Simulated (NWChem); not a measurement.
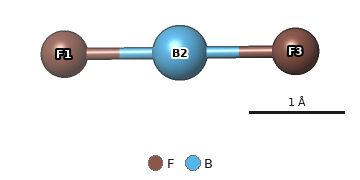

**Figure 1.** The structure (ball-and-stick view, seen on its broad side; atoms are numbered from 1 in the order of the input). Bond lengths as drawn: B–F 1.23 Å.

# BF2 (charge +2): single-point calculation

BF2, charge +2, multiplicity 2, computed with MP2/cc-pVTZ, UHF (NWChem 7.3.0).

The geometry is that of the parent species in another charge or spin state. The geometry comes from this level: PBE0-D4/def2-TZVP.

Input file:
```python
from ase.io import read
from ase.calculators.nwchem import NWChem

system = read('sp.xyz')

calc = NWChem(
    label='sp',
    theory='mp2',
    memory='2200 mb',
    basis='cc-pVTZ',
    basispar='spherical bse',
    charge=2,
    scf={'nopen': '1', 'uhf': None, 'thresh': '1e-08', 'maxiter': '80'},
    mp2={'freeze': 'core 3', 'tight': None},
    task='energy',
)
system.calc = calc

print(f"energy = {system.get_potential_energy():.6f} eV")
```

File sp.xyz:
```
3

F      0.329710     1.140520     0.307700
B      0.000000     0.000000     0.000000
F     -0.329720    -1.140520    -0.307700
```

File sp.nwi:
```
title "sp"

permanent_dir sp

scratch_dir sp

start sp

geometry units angstrom nocenter noautosym noautoz
  F  3.2971000000000000e-01 1.1405200000000000e+00 3.0769999999999997e-01
  B  0.0000000000000000e+00 0.0000000000000000e+00 0.0000000000000000e+00
  F  -3.2972000000000001e-01 -1.1405200000000000e+00 -3.0769999999999997e-01
end

charge 2

memory 2200 mb

basis spherical bse noprint
   * library cc-pVTZ
end

scf
  nopen 1
  uhf
  thresh 1e-08
  maxiter 80
end
mp2
  freeze core 3
  tight
end

task mp2 energy
```

Run on 1 thread of Intel Xeon (Sapphire Rapids), 16 GiB of memory available, shared host.

Launched with:
```bash
export ASE_NWCHEM_COMMAND="nwchem PREFIX.nwi > PREFIX.nwo"
python run.py
```

The program's output:
```
energy = -6067.251159 eV
```

Key numbers:

```json
{"quantity": "outcome", "value": "converged"}
{"quantity": "total energy", "value": "−222.967369 hartree"}
{"quantity": "SCF energy", "value": "−222.461354 hartree"}
{"quantity": "correlation energy", "value": "−0.506015 hartree"}
{"quantity": "basis functions", "value": "90"}
{"quantity": "⟨S²⟩", "value": "0.758"}
{"quantity": "wall time", "value": "79 s"}
{"quantity": "peak memory", "value": "0.2 GiB"}
```
